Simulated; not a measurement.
# STM images of Rh(221)

Constant-current images of Rh(221), simulated with PBE-D3(BJ), 22 × 8 k-points in the plane, at a sample bias of −2 V and +2 V. Heights count from the topmost atom.

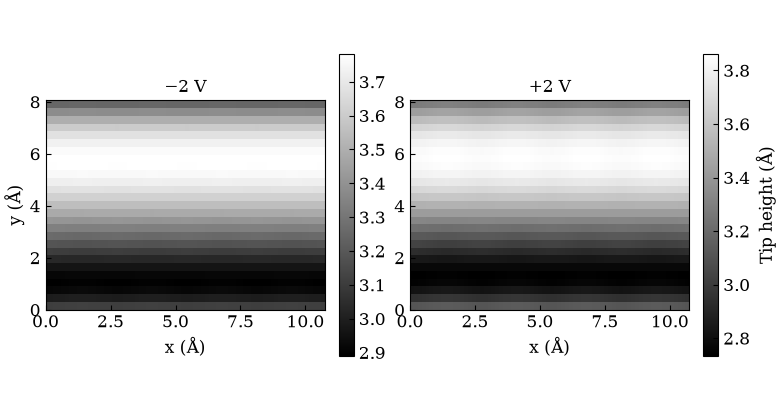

At −2 V, where electrons tunnel out of filled states of the sample, the tip stands highest along rows of Rh atoms, the edges of this face's steps, and its height varies by 0.89 Å. At +2 V, where electrons tunnel into empty states of the sample, the tip stands highest along rows of Rh atoms, the edges of this face's steps, and its height varies by 1.12 Å. Both polarities show the maximum at the same kind of site. The images rest on the density of states at the tip's centre (Tersoff–Hamann), without a real tip's shape or forces.

Measured cost: 7.3 min on 4 threads of Arm Neoverse V1, shared host (SCF and DOS, PBE-D3(BJ), Rh, 15 atoms, k-mesh 22×8×1, cutoff 420 eV).
